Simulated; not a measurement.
**Cr3Co: magnetic states**

Aim, for Cr3Co: relax the cell, then find which magnetic order is lowest.

Computed with an electronic-structure code (DFT PBE, scalar-relativistic, plane waves, PAW for the base; runs at other levels say so in their headings and inputs, unless a step's input says otherwise).

## Step 1: The starting structure

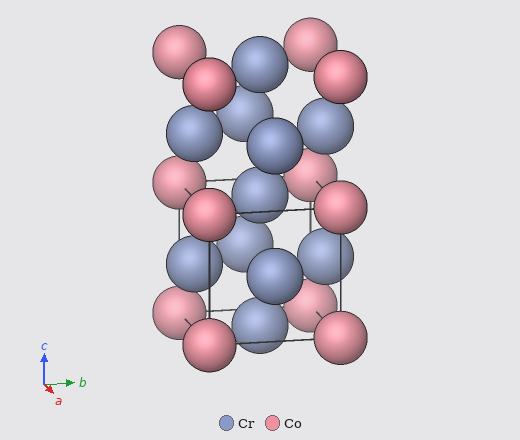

The starting structure, seen slightly off an axis (chromium light blue, cobalt pink). 1×1×2 cells are drawn. Atoms on the faces are drawn again on the opposite ones.

Coordinates:

```
CELL_PARAMETERS angstrom
3.61120 0.00000 0.00000
0.00000 3.61120 0.00000
0.00000 0.00000 3.61120
ATOMIC_POSITIONS crystal
Cr 0.00000 0.50000 0.50000
Cr 0.50000 0.00000 0.50000
Cr 0.50000 0.50000 0.00000
Co 0.00000 0.00000 0.00000
```

The structure is invented: a known structure type filled with these elements, not a reported compound.

## Step 2: Probe: one point at the start

The input, input.yaml:

```yaml
crystal:
  lattice:
    - [3.6112026134, 0.0, 0.0]
    - [0.0, 3.6112026134, 0.0]
    - [0.0, 0.0, 3.6112026134]
  atoms:
    - { symbol: Cr, position: [0.0, 0.5, 0.5], spin: 3.0 }
    - { symbol: Cr, position: [0.5, 0.0, 0.5], spin: 3.0 }
    - { symbol: Cr, position: [0.5, 0.5, 0.0], spin: 3.0 }
    - { symbol: Co, position: [0.0, 0.0, 0.0], spin: 2.0 }
basis:
  ecutwfc: 420
kpoints:
  mp_grid: { grid: [6, 6, 6] }
hamiltonian:
  xc: pbe
scf:
  occupations: { method: gaussian, width: 0.1 }
  lower_state_search: "off"
output:
  forces: true
  stress: true
  eigenvalues: true
  populations: true
magnetization:
  spin_polarized: true
```

Launch:

```bash
$ dft run input.yaml --threads 1 --pin off --max-ram 2560MiB --backend cpu --events-out ev --progress --plain --runs-dir out
```

Log, shortened:

```text
Warning: RAYON_NUM_THREADS=1 ignored (pool sized by the plan → 1); use --threads N
[...]
Pseudopotentials: kind: paw
Pseudopotential: Cr, paw, valence charge 14, recommended cutoff 420 eV (normal), Cr.paw
Pseudopotential: Co, paw, valence charge 17, recommended cutoff 420 eV (normal), Co.paw
Functional definition: PBE
[...]
Crystal: 4 atoms, lattice volume = 47.093 Å³
Basis set: ecut = 420 eV, 925 PW (Γ), exchange–correlation on 50×50×50 points (8 copies of the dense FFT grid, shifted against one another)
Bands: 42, of which v1, the nominal top of the filled ones, is band 30 counted from 1 (29 counted from 0)
Symmetry: 48 space group operations
Space group: Pm-3m (ITA 221), of the structure as read, at distance tolerance 3.6e-5 Å
Magnetic group: BNS 221.92 (UNI 1594), of the structure as read, at distance tolerance 3.6e-5 Å
k-points: 20 of 216
[...]
WARN: the starting moments were not kept: the SCF closed with an absolute magnetisation of 5.6e-5 μB, where they sum to 11 μB in size (4 sites). That is at most 0.1 of that sum. Measured as dr2_m measures the in/out step, that magnetisation stands 3.3e-9 eV from none, at or under the [...]
Free energy (F): -15258.614417 eV
[...]
E sigma→0 (E₀):  -15258.601192 eV
Entropy (-TS):   -0.026448 eV (-6.612 meV/atom)
Fermi energy:    18.269371 eV
[...]
--- Forces (eV/Å), atoms counted from 1 ---
  atom   1  Cr     0.00000000     0.00000000     0.00000000
  atom   2  Cr     0.00000000    -0.00000000    -0.00000000
  atom   3  Cr    -0.00000000    -0.00000000     0.00000000
  atom   4  Co     0.00000000     0.00000000    -0.00000000
[...]
--- Stress (GPa, compression-positive) ---
       -8.826628       0.000000       0.000000
        0.000000      -8.826628       0.000000
        0.000000       0.000000      -8.826628
  P = ⅓ Tr σ = -8.8266 GPa (-88.266 kbar)
--- Band table (eV; the first three rows and the last of 40) ---
[...]
--- Löwdin populations: 4 sites ---
  site symbol       q [e]    m [muB]
     0     Cr     13.9559     0.0000
     1     Cr     13.9559     0.0000
     2     Cr     13.9559     0.0000
     3     Co     16.6337     0.0000
  spilling = 0.008452 (of n_electrons = 59.000000)
```

Run time: 14 s. Hardware: 1 thread of Arm Neoverse V1, shared host; peak memory 0.35 GiB.

Per atom:

```csv
atom,Löwdin electrons
Cr1,13.96
Cr2,13.96
Cr3,13.96
Co4,16.63
```

The Löwdin counts miss 0.50 of the 59 electrons, which the atomic orbitals do not span, so they are no charges.

From the probe: pressure -8.8 GPa, largest force 0.00 eV/Å, gap on this mesh none (metal). Stress or forces are large, so a loose relaxation on a coarse mesh comes first.

## Step 3: Rough relaxation on the coarse mesh

The input, input.yaml:

```yaml
crystal:
  lattice:
    - [3.6112026134, 0.0, 0.0]
    - [0.0, 3.6112026134, 0.0]
    - [0.0, 0.0, 3.6112026134]
  atoms:
    - { symbol: Cr, position: [0.0, 0.5, 0.5] }
    - { symbol: Cr, position: [0.5, 0.0, 0.5] }
    - { symbol: Cr, position: [0.5, 0.5, 0.0] }
    - { symbol: Co, position: [0.0, 0.0, 0.0] }
basis:
  ecutwfc: 420
kpoints:
  mp_grid: { grid: [6, 6, 6] }
hamiltonian:
  xc: pbe
scf:
  occupations: { method: gaussian, width: 0.1 }
output:
  forces: true
  stress: true
  eigenvalues: true
relax:
  adjacent_minimum: "off"
  f_tol: 0.05
  max_steps: 80
  cell: { stress_tol: 0.5 }
```

Launch:

```bash
$ dft run input.yaml --threads 1 --pin off --max-ram 2560MiB --backend cpu --events-out ev --progress --plain --runs-dir out
```

Log:

```text
Warning: RAYON_NUM_THREADS=1 ignored (pool sized by the plan → 1); use --threads N
Engine: dft, aarch64-unknown-linux-gnu
Pseudopotentials: kind: paw
Pseudopotential: Cr, paw, valence charge 14, recommended cutoff 420 eV (normal), Cr.paw
Pseudopotential: Co, paw, valence charge 17, recommended cutoff 420 eV (normal), Co.paw
Functional definition: PBE
  parameter kappa = 0.804
  parameter beta = 0.06672455060314922
  exchange = pbe_x(kappa = kappa, mu = beta*pi^2/3)
  correlation = pbe_c(beta = beta)
Crystal: 4 atoms, lattice volume = 47.093 Å³
Basis set: ecut = 420 eV, 925 PW (Γ), exchange–correlation on 50×50×50 points (8 copies of the dense FFT grid, shifted against one another)
Bands: 36, of which v1, the nominal top of the filled ones, is band 30 counted from 1 (29 counted from 0)
Symmetry: 48 space group operations
Space group: Pm-3m (ITA 221), of the structure as read, at distance tolerance 3.6e-5 Å
k-points: 20 of 216
Non-local potential: Cr, projectors of the file, l = 0: 3, l = 1: 2, l = 2: 3, l = 3: 1
Non-local potential: Co, projectors of the file, l = 0: 3, l = 1: 2, l = 2: 3, l = 3: 1
PAW form: soft (Blöchl's): semilocal exchange-correlation on the pseudo side does not see the compensation charge
PAW one-centre angular grid: Cr, 590 points (default); XC on 64 Gauss nodes
PAW one-centre angular grid: Co, 590 points (default); XC on 64 Gauss nodes
Initial density: superposition of atomic densities (neutral atoms: chi_scale 0, normalization atom), corrected by the library's trained network
Initial wavefunctions: pseudopotential atomic-orbital guess
Functional: x = pbe(κ = 0.804, μ = 0.2195149727645171), c = pbe(β = 0.06672455060314922)
SCF iter   1: F=—  HF=-15258.625588 eV  |F-HF|=—  |Δ(HF+E_count)|=         —  Δρ=2.71e-2  dr2=3.08e-1  ethr=1.77e-3  ⟨swp⟩=3.5  Hψ=2047  notcnv=0
preconditioner: auto → Kerker (q_TF=auto, 2.833 Å⁻¹)  [metal: Δε(μ)=0.006 eV  Ē_g=3.222 eV  σ=0.100 eV  W_gap=0.03  n_scr=18 (ndim 8)  ℏωp=28.1 eV  f_vac=0.000  D(μ)=4.95/eV (n_scr^D=80)]
SCF iter   2: F=—  HF=-15258.616368 eV  |F-HF|=—  |Δ(HF+E_count)|=   9.22e-3  Δρ=1.09e-2  dr2=5.39e-2  ethr=5.23e-4  ⟨swp⟩=1.1  Hψ=882  notcnv=0
SCF iter   3: F=—  HF=-15258.614481 eV  |F-HF|=—  |Δ(HF+E_count)|=   1.89e-3  Δρ=1.13e-3  dr2=7.02e-4  ethr=9.14e-5  ⟨swp⟩=1.1  Hψ=701  notcnv=0  defer=1
SCF iter   4: F=—  HF=-15258.614528 eV  |F-HF|=—  |Δ(HF+E_count)|=   4.70e-5  Δρ=3.12e-4  dr2=2.15e-5  ethr=1.19e-6  ⟨swp⟩=2.0  Hψ=926  notcnv=0  defer=1
SCF iter   5: F=—  HF=-15258.614422 eV  |F-HF|=—  |Δ(HF+E_count)|=   1.06e-4  Δρ=2.97e-4  dr2=2.58e-5  ethr=3.64e-8  ⟨swp⟩=2.0  Hψ=1292  notcnv=0  defer=1
SCF iter   6: F=—  HF=-15258.614416 eV  |F-HF|=—  |Δ(HF+E_count)|=   5.24e-6  Δρ=7.65e-5  dr2=2.03e-6  ethr=3.64e-8  ⟨swp⟩=2.3  Hψ=1073  notcnv=0  defer=1
SCF iter   7: F=—  HF=-15258.614417 eV  |F-HF|=—  |Δ(HF+E_count)|=   4.93e-8  Δρ=2.14e-5  dr2=1.72e-7  ethr=3.44e-9  ⟨swp⟩=1.1  Hψ=701  notcnv=0  defer=1
SCF iter   8: F=-15258.614417 eV  HF=-15258.614417 eV  |F-HF|=5.28e-9  |Δ(HF+E_count)|=   1.62e-8  Δρ=3.57e-6  dr2=6.57e-9  ethr=1.69e-10  ⟨swp⟩=6.0  Hψ=2216  notcnv=0
SCF 1 converged in 8 iterations: F = -15258.614417 eV  dr2 = 6.57e-9
relax step   1: F+E_penalty+E_count = -15258.61441652 eV  Δ(F+E_penalty+E_count) = +0.000e0 eV  max|allowed force component| = 4.786e-29 eV/Å  Δτ_max = 0.0000 Å  P = -8.827 GPa  Ω = 47.093 Å³  (8 SCF iters, dr2 threshold 1.00e-7 eV, accepted)
Crystal: 4 atoms, lattice volume = 45.656 Å³
Basis set: ecut = 420 eV, 895 PW (Γ), exchange–correlation on 50×50×50 points (8 copies of the dense FFT grid, shifted against one another)
Initial density: handed on by an earlier stage of this run
Initial wavefunctions: those handed on with the density
iter 1 solved again at ethr=3.86e-5 eV; its pass at ethr=3.10e-3 eV (dr2=2.28e-2 eV) is discarded
SCF iter   1: F=—  HF=-15258.666830 eV  |F-HF|=—  |Δ(HF+E_count)|=         —  Δρ=6.47e-3  dr2=2.27e-2  ethr=3.86e-5  ⟨swp⟩=1.0  Hψ=3094  notcnv=0
preconditioner: auto → Kerker (q_TF=auto, 2.847 Å⁻¹)  [metal: Δε(μ)=0.020 eV  Ē_g=3.394 eV  σ=0.100 eV  W_gap=0.11  n_scr=18 (ndim 8)  ℏωp=28.6 eV  f_vac=0.000  D(μ)=5.09/eV (n_scr^D=80)]
SCF iter   2: F=—  HF=-15258.663978 eV  |F-HF|=—  |Δ(HF+E_count)|=   2.85e-3  Δρ=3.18e-3  dr2=5.29e-3  ethr=3.85e-5  ⟨swp⟩=2.0  Hψ=926  notcnv=0
SCF iter   3: F=—  HF=-15258.663776 eV  |F-HF|=—  |Δ(HF+E_count)|=   2.03e-4  Δρ=1.15e-3  dr2=7.87e-4  ethr=8.96e-6  ⟨swp⟩=1.0  Hψ=720  notcnv=0
SCF iter   4: F=—  HF=-15258.663778 eV  |F-HF|=—  |Δ(HF+E_count)|=   2.30e-6  Δρ=3.17e-4  dr2=3.98e-5  ethr=1.33e-6  ⟨swp⟩=2.0  Hψ=939  notcnv=0
SCF iter   5: F=—  HF=-15258.663684 eV  |F-HF|=—  |Δ(HF+E_count)|=   9.39e-5  Δρ=1.04e-4  dr2=3.27e-6  ethr=6.75e-8  ⟨swp⟩=2.2  Hψ=924  notcnv=0
SCF iter   6: F=-15258.663685 eV  HF=-15258.663685 eV  |F-HF|=2.83e-7  |Δ(HF+E_count)|=   5.23e-7  Δρ=2.72e-5  dr2=3.44e-7  ethr=6.78e-10  ⟨swp⟩=5.3  Hψ=2990  notcnv=0
SCF 2 converged in 6 iterations: F = -15258.663685 eV  dr2 = 3.44e-7
relax step   2: F+E_penalty+E_count = -15258.66368453 eV  Δ(F+E_penalty+E_count) = -4.927e-2 eV  max|allowed force component| = 6.968e-29 eV/Å  Δτ_max = 0.0000 Å  P = -1.776 GPa  Ω = 45.656 Å³  energy of the carried Pulay correction = +8.681e-4 eV  (6 SCF iters, dr2 threshold 4.00e-7 eV, accepted)
Crystal: 4 atoms, lattice volume = 45.308 Å³
iter 1 solved again at ethr=2.27e-6 eV; its pass at ethr=3.10e-3 eV (dr2=1.34e-3 eV) is discarded
SCF iter   1: F=—  HF=-15258.665994 eV  |F-HF|=—  |Δ(HF+E_count)|=         —  Δρ=1.56e-3  dr2=1.32e-3  ethr=2.27e-6  ⟨swp⟩=2.0  Hψ=3052  notcnv=0
preconditioner: auto → Kerker (q_TF=auto, 2.851 Å⁻¹)  [metal: Δε(μ)=0.013 eV  Ē_g=3.405 eV  σ=0.100 eV  W_gap=0.07  n_scr=18 (ndim 8)  ℏωp=28.7 eV  f_vac=0.000  D(μ)=5.13/eV (n_scr^D=80)]
SCF iter   2: F=—  HF=-15258.665846 eV  |F-HF|=—  |Δ(HF+E_count)|=   1.48e-4  Δρ=7.87e-4  dr2=3.23e-4  ethr=2.24e-6  ⟨swp⟩=2.0  Hψ=921  notcnv=0
SCF iter   3: F=—  HF=-15258.665722 eV  |F-HF|=—  |Δ(HF+E_count)|=   1.25e-4  Δρ=2.84e-4  dr2=4.86e-5  ethr=5.48e-7  ⟨swp⟩=1.0  Hψ=720  notcnv=0
SCF iter   4: F=—  HF=-15258.665722 eV  |F-HF|=—  |Δ(HF+E_count)|=   7.36e-8  Δρ=7.85e-5  dr2=2.53e-6  ethr=8.24e-8  ⟨swp⟩=2.0  Hψ=934  notcnv=0
iter 5 did not close the SCF: its close was put off for the readings that it lacked (scf_convergence_deferred on its scf_iter line)
SCF iter   5: F=-15258.665721 eV  HF=-15258.665722 eV  |F-HF|=1.24e-7  |Δ(HF+E_count)|=   3.06e-7  Δρ=2.82e-5  dr2=2.34e-7  ethr=4.28e-9  ⟨swp⟩=2.1  Hψ=918  notcnv=0
SCF iter   6: F=-15258.665722 eV  HF=-15258.665722 eV  |F-HF|=2.22e-8  |Δ(HF+E_count)|=   3.28e-8  Δρ=7.24e-6  dr2=2.52e-8  ethr=3.97e-10  ⟨swp⟩=2.2  Hψ=2349  notcnv=0
SCF 3 converged in 6 iterations: F = -15258.665722 eV  dr2 = 2.52e-8
relax step   3: F+E_penalty+E_count = -15258.66572152 eV  Δ(F+E_penalty+E_count) = -2.037e-3 eV  max|allowed force component| = 1.223e-29 eV/Å  Δτ_max = 0.0000 Å  P = +0.112 GPa  Ω = 45.308 Å³  energy of the carried Pulay correction = +1.083e-3 eV  (6 SCF iters, dr2 threshold 4.00e-7 eV, accepted)
Basis set: ecut = 420 eV, 895 PW (Γ), exchange–correlation on 48×48×48 points (8 copies of the dense FFT grid, shifted against one another)
Initial wavefunctions: pseudopotential atomic-orbital guess (no wavefunctions were taken with the density)
iter 1 solved again at ethr=1.21e-8 eV; its pass at ethr=3.10e-3 eV (dr2=7.16e-6 eV) is discarded
SCF iter   1: F=—  HF=-15258.664741 eV  |F-HF|=—  |Δ(HF+E_count)|=         —  Δρ=1.29e-4  dr2=1.04e-6  ethr=1.21e-8  ⟨swp⟩=3.8  Hψ=4399  notcnv=0
preconditioner: auto → Kerker (q_TF=auto, 2.851 Å⁻¹)  [metal: Δε(μ)=0.011 eV  Ē_g=3.399 eV  σ=0.100 eV  W_gap=0.06  n_scr=18 (ndim 8)  ℏωp=28.7 eV  f_vac=0.000  D(μ)=5.14/eV (n_scr^D=80)]
SCF iter   2: F=—  HF=-15258.664799 eV  |F-HF|=—  |Δ(HF+E_count)|=   5.87e-5  Δρ=8.35e-5  dr2=9.33e-7  ethr=1.76e-9  ⟨swp⟩=2.0  Hψ=802  notcnv=0
SCF iter   3: F=—  HF=-15258.664799 eV  |F-HF|=—  |Δ(HF+E_count)|=   8.74e-8  Δρ=8.12e-6  dr2=1.19e-8  ethr=1.58e-9  ⟨swp⟩=2.0  Hψ=740  notcnv=0
SCF iter   4: F=—  HF=-15258.664799 eV  |F-HF|=—  |Δ(HF+E_count)|=   1.14e-8  Δρ=3.90e-6  dr2=5.49e-9  ethr=2.03e-11  ⟨swp⟩=2.0  Hψ=1295  notcnv=0
iter 5 did not close the SCF: its close was put off for the readings that it lacked (scf_convergence_deferred on its scf_iter line)
SCF iter   5: F=-15258.664799 eV  HF=-15258.664799 eV  |F-HF|=1.58e-9  |Δ(HF+E_count)|=   1.58e-9  Δρ=1.94e-6  dr2=1.90e-9  ethr=9.30e-12  ⟨swp⟩=2.0  Hψ=1053  notcnv=0
SCF iter   6: F=-15258.664799 eV  HF=-15258.664799 eV  |F-HF|=7.64e-11  |Δ(HF+E_count)|=  7.28e-11  Δρ=4.62e-7  dr2=8.28e-11  ethr=3.22e-12  ⟨swp⟩=2.0  Hψ=2096  notcnv=0
SCF 4 converged in 6 iterations: F = -15258.664799 eV  dr2 = 8.28e-11
relax step   4: F+E_penalty+E_count = -15258.66479916 eV  Δ(F+E_penalty+E_count) = +9.224e-4 eV  max|allowed force component| = 1.147e-29 eV/Å  Δτ_max = 0.0000 Å  P = +0.101 GPa  Ω = 45.308 Å³  stress off target by 1.01e-1 GPa  SCF on the basis re-selected at this cell (its energy is not comparable with the rows above)  (6 SCF iters)
basis re-selected at this cell: Δ(F+E_penalty+E_count) = +9.224e-4 eV, ΔP = -0.011 GPa vs the last step (what re-selecting the basis moved, of the pressure what is left beyond the Pulay correction that the steps carried, after the strain that the cell walked since its last selection, with what the two solves' SCF thresholds leave and, on support functions, any second-order correction that the steps lacked; it is no measure of the basis error at this ecutwfc). The dense FFT grid was sized anew with the basis: this SCF ran on 24×24×24 points, the steps before it on 25×25×25, so part of this shift can come from that change (see relax.cell in the input reference). This SCF's stress stands 1.01e-1 GPa from its target on what of the cell is left free (relax.cell.stress_tol is 5.00e-1 GPa) and its largest allowed force component is 1.15e-29 eV/Å (relax.f_tol is 5.00e-2 eV/Å): within both
SCF converged after 6 iterations
Free energy (F): -15258.664799 eV
Harris-Foulkes:  -15258.664799 eV  (|F-HF|=7.64e-11)
Internal energy: -15258.639081 eV  (E = F + TS)
E sigma→0 (E₀):  -15258.651940 eV
Entropy (-TS):   -0.025718 eV (-6.430 meV/atom)
Fermi energy:    19.127971 eV
--- Per-component energies (eV) ---
  E_band       = -668.276555
  E_kinetic    = 1487.560769
  E_local      = -6435.697847  (includes V_loc(G=0)·N_el)
  E_nonlocal   = 686.666016
  E_hartree    = 2770.506914
  E_xc         = -580.547191
  E_vxc        = -743.133278  (∫ρ·V_xc dr)
  E_paw        = -5098.282831  (= ΣΔE_a)
  E_vpaw       = -1204.687693  (= ΣTr[D̂ρ^β])
  E_aug_tail   = 0.001055  (compensation charges beyond the density's cutoff)
  E_ewald      = -8088.845966
  E_smearing   = -0.025718  (= −TS)
  E_closure    = -0.000000  (closes the sum)
  Σ components = -15258.664799   (vs F -15258.664799, Δ=0.00e0)
--- Forces (eV/Å), atoms counted from 1 ---
  atom   1  Cr     0.00000000     0.00000000     0.00000000
  atom   2  Cr     0.00000000     0.00000000    -0.00000000
  atom   3  Cr    -0.00000000     0.00000000     0.00000000
  atom   4  Co    -0.00000000    -0.00000000     0.00000000
  max |Σ_I F_I| component: 2.14e-29 eV/Å
--- Stress (GPa, compression-positive) ---
        0.100833       0.000000      -0.000000
        0.000000       0.100833      -0.000000
       -0.000000      -0.000000       0.100833
  P = ⅓ Tr σ = 0.1008 GPa (1.008 kbar)
--- Band table (eV; the first three rows and the last of 20) ---
  k-point 0: bands = ["-75.7722", "-52.4178", "-52.2097", "-52.2097", "-39.0465", "-39.0465", "-39.0465", "-23.9813", "-23.9813", "-23.9813", "-23.6046", "-23.6046", "-23.6046", "-23.3259", "-23.3259", "-23.3259", "11.1425", "14.6037", "14.7797", "14.7797", "15.5155", "15.5155", "15.5155", "18.1630", "18.1630", "18.1630", "19.5634", "19.5634", "20.9601", "20.9601", "20.9601", "21.1959", "21.1959", "21.6758", "22.0826", "22.0826"]
  k-point 1: bands = ["-75.7722", "-52.4056", "-52.2220", "-52.2095", "-39.0466", "-39.0464", "-39.0464", "-23.9570", "-23.9570", "-23.9442", "-23.6132", "-23.6132", "-23.6082", "-23.3732", "-23.3434", "-23.3434", "11.5207", "14.7834", "14.9474", "15.0106", "15.6667", "15.6998", "15.6998", "17.9683", "18.2854", "18.2854", "19.3249", "19.6138", "20.0030", "20.0030", "20.8496", "20.9417", "21.1235", "21.3324", "21.3324", "21.4554"]
  k-point 2: bands = ["-75.7721", "-52.3741", "-52.2537", "-52.2092", "-39.0467", "-39.0461", "-39.0461", "-23.8981", "-23.8981", "-23.8420", "-23.6400", "-23.6400", "-23.6155", "-23.4958", "-23.3789", "-23.3789", "12.5713", "14.8152", "15.5360", "15.5443", "16.0868", "16.2439", "16.2439", "17.4588", "18.2388", "18.2388", "18.6038", "19.0032", "19.0032", "19.7315", "19.7577", "20.2796", "20.5590", "20.5590", "20.7040", "20.9095"]
  k-point 19: bands = ["-75.7720", "-52.2773", "-52.2773", "-52.2773", "-39.0492", "-39.0492", "-39.0492", "-24.1717", "-23.9539", "-23.9539", "-23.9539", "-23.3884", "-23.3884", "-23.3884", "-23.3154", "-23.3154", "14.4997", "14.9973", "14.9973", "14.9973", "17.5715", "17.5715", "18.0263", "18.0263", "18.0263", "18.4679", "18.4679", "18.4679", "19.6091", "19.6091", "19.6091", "20.0873", "20.8562", "20.8562", "20.8562", "21.0028"]
--- Relaxed structure (3 steps of the walk, 3 accepted, 1 SCFs on fresh bases) ---
  F+E_penalty+E_count = -15258.66479916 eV   max|allowed force component| = 1.147e-29 eV/Å   (the final SCF, on the basis selected at the relaxed cell)
  cell:  # Å, volume = 45.3082 Å³
    - [3.564995680834343, -4.674392469189853e-34, -1.925929944387236e-34]
    - [-5.396616198335067e-34, 3.564995680834343, 0.0]
    - [-1.925929944387236e-34, 0.0, 3.564995680834343]
  atoms:
    - { symbol: Cr, position: [3.111038771561949e-35, 0.5, 0.5] }
    - { symbol: Cr, position: [0.5, -7.638711269606747e-37, 0.5] }
    - { symbol: Cr, position: [0.5, 0.5, 2.8471560186183852e-36] }
    - { symbol: Co, position: [-4.444341102225692e-36, 6.249854675014718e-37, -2.1527277213943934e-36] }
```

It took 10 s on 1 thread of Arm Neoverse V1, shared host; peak memory 0.34 GiB.

The steps of the relaxation:

| step | energy from step 1 (eV/cell) | largest force component (eV/Å) | pressure (GPa) | volume (Å³) |
| --- | --- | --- | --- | --- |
| 1 | 0.0000 | 0.0000 | -8.83 | 47.09 |
| 2 | -0.0493 | 0.0000 | -1.78 | 45.66 |
| 3 | -0.0513 | 0.0000 | 0.11 | 45.31 |
| 4 | -0.0504 | 0.0000 | 0.10 | 45.31 |

Step 1 is the start. Step 4 repeats the geometry before it on a plane-wave basis chosen anew for that cell, so its energy need not be comparable with the rows above.

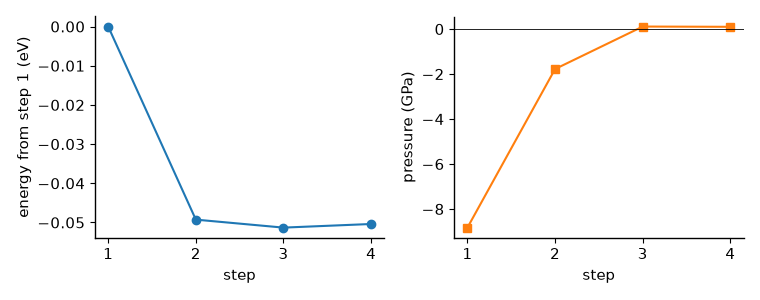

Energy and pressure along the relaxation.

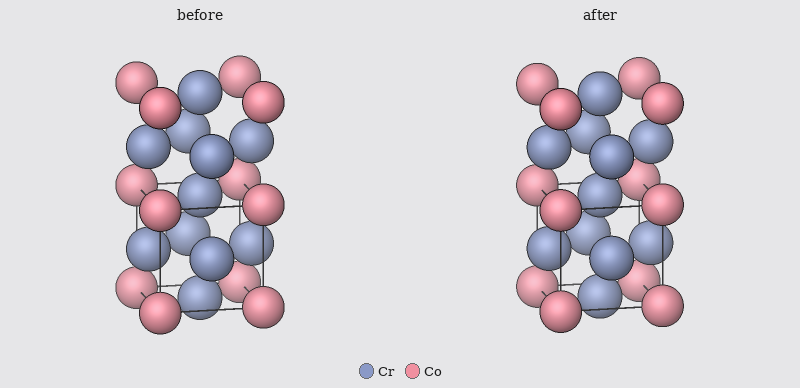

The structure before (left) and after (right) the relaxation, drawn at the same scale. The change is too small to see at this scale.

|  | before | after | change |
| --- | --- | --- | --- |
| a (Å) | 3.611 | 3.565 | -1.3 % |
| b (Å) | 3.611 | 3.565 | -1.3 % |
| c (Å) | 3.611 | 3.565 | -1.3 % |
| volume (Å³/atom) | 11.77 | 11.33 | -3.8 % |
| shortest distance (Å) | 2.554 | 2.521 | -1.3 % |
| space group (0.01 Å) | Pm-3m | Pm-3m | same |

The run keeps the 48 symmetry operations of the start, so it could not have lowered the symmetry.

(Part 1 of 3 ends here.)
